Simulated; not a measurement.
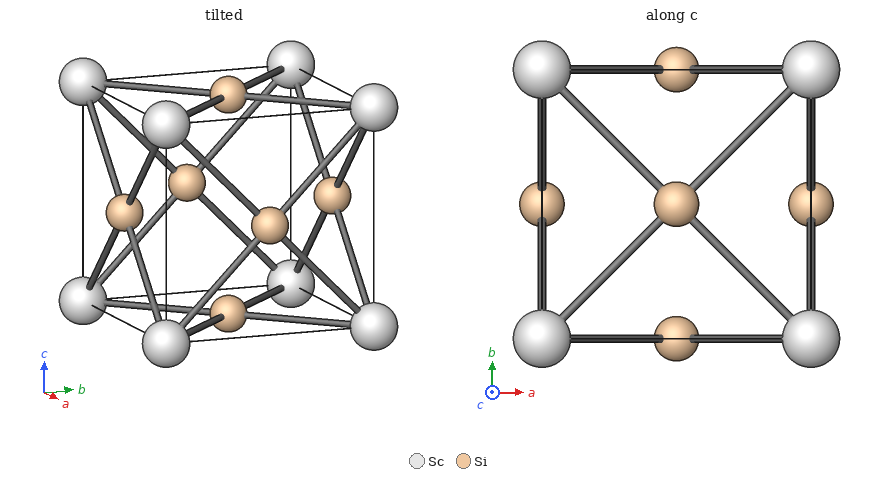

We look at a ball-and-stick model of the crystal slightly off an axis and along the c axis. The frame is the conventional unit cell; atoms at its boundary are shown with their periodic copies.

ScSi$_{3}$, Cu₃Au (L1₂) type, space group Pm-3m (No. 221), a = 3.966 Å, b = 3.966 Å, c = 3.966 Å, α = 90.00°, β = 90.00°, γ = 90.00°. Source of the structure: a structure type filled with these elements by a generator (whether the compound takes this form wasn't checked). The cell was then set to another volume. It went into a calculation with the program.

This one geometry was computed with an electronic-structure code (DFT, plane waves, PAW) at five levels of theory: PBE, PBE with spin-orbit coupling, LDA, r2SCAN and PBEsol.

> Which level gives the highest pressure at this volume, and what does that say about its equilibrium volume?

Highest: PBE (0.0 GPa) and PBE with spin-orbit coupling (0.0 GPa), which points to the largest equilibrium volume. Lowest, with the smallest volume: LDA (-5.3 GPa). Levels within 0.5 GPa of each other can't be told apart.

> How does the band gap change with the level of theory?

All levels give a metal.

> Collect the results in a table.

| level | cutoff (eV) | k-mesh of the run's cell | gap (eV) | pressure (GPa) |
| --- | --- | --- | --- | --- |
| PBE | 420 | 8×8×8 | metal | 0.0 |
| PBE with spin-orbit coupling | 420 | 8×8×8 | metal | 0.0 |
| LDA | 420 | 8×8×8 | metal | -5.3 |
| r2SCAN | 500 | 8×8×8 | metal | -1.3 |
| PBEsol | 420 | 8×8×8 | metal | -3.2 |

Gaps are taken on the k-mesh, the band path or extra points of each run.

Wall-clock times with 4 atoms in the input: PBE single point, 1.3 s; LDA single point, 1.7 s; PBEsol single point, 1.7 s; r2SCAN single point, 4.2 s; PBE single point with spin-orbit coupling, 13 s. They ran on 2 threads of Arm Neoverse V1. Launch command: `dft run input.yaml --threads 2 --pin off --max-ram 2662MiB --backend cpu --events-out ev --progress --plain --runs-dir out`. This isn't a like-for-like benchmark. The hosts were shared with other jobs. The program was a development build.
